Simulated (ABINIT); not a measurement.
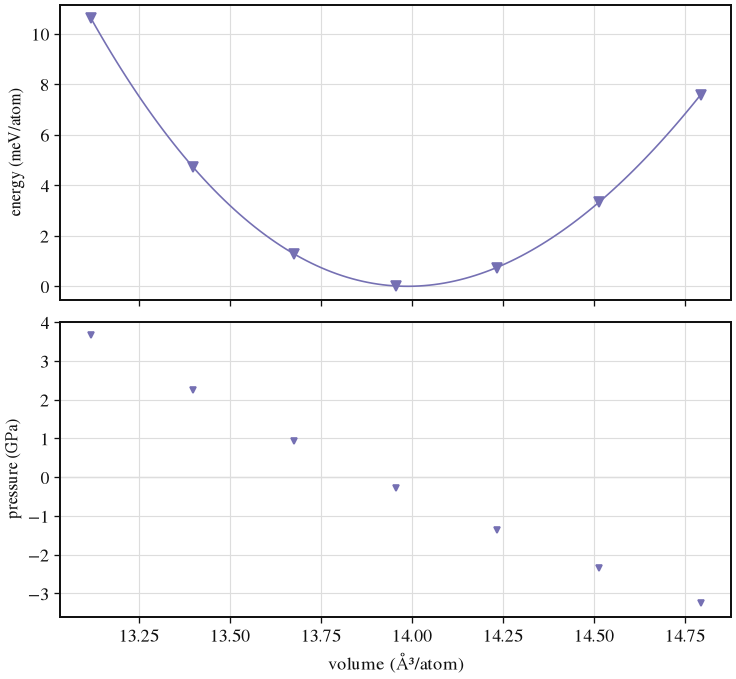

The picture above shows the energy and pressure against volume for LiP, space group Pm-3m (No. 221) (cell built by us, not taken from a database).

Cell as given: a = 3.033 Å, b = 3.033 Å, c = 3.033 Å, α = 90.00°, β = 90.00°, γ = 90.00°; 2 atoms.

Method: plane-wave DFT, no spin polarisation; energies at scaled volumes of the given cell, shape and fractions fixed, counted from the fit's minimum, third-order Birch-Murnaghan fit (ABINIT 10.8.3). Level: PBE.

- k mesh: 9×9×9
- occupations: Fermi–Dirac
- smearing width: 0.05 eV
- potentials: JTH PAW PBE v2.0
- wave cutoff: 544.2 eV
- program settings: ecut fine grid 1088.46 eV

The printed pressures vanish at a volume slightly off the minimum of the energy fit, as a finite basis (Pulay stress) and smearing make them.

How stiff is the solid, and where is its volume at rest?

A third-order Birch–Murnaghan fit gives V0 = 13.99 Å³/atom, B0 = 57.1 GPa and B′ = 3.5.

What does the pressure do across the range?

It falls from 3.67 GPa at volume 13.12 Å³/atom to −3.25 GPa at 14.79 Å³/atom, and changes sign near 13.89 Å³/atom.

Keep in mind: pressures at fixed basis lie under the slope of the energies.

Cost: the PBE equation of state behind this (2 atoms in its input) took 51 s of wall time on one thread of Arm Neoverse N1. Command: `abinit run.abi > log 2>&1`. The host was shared, so the time is rough.
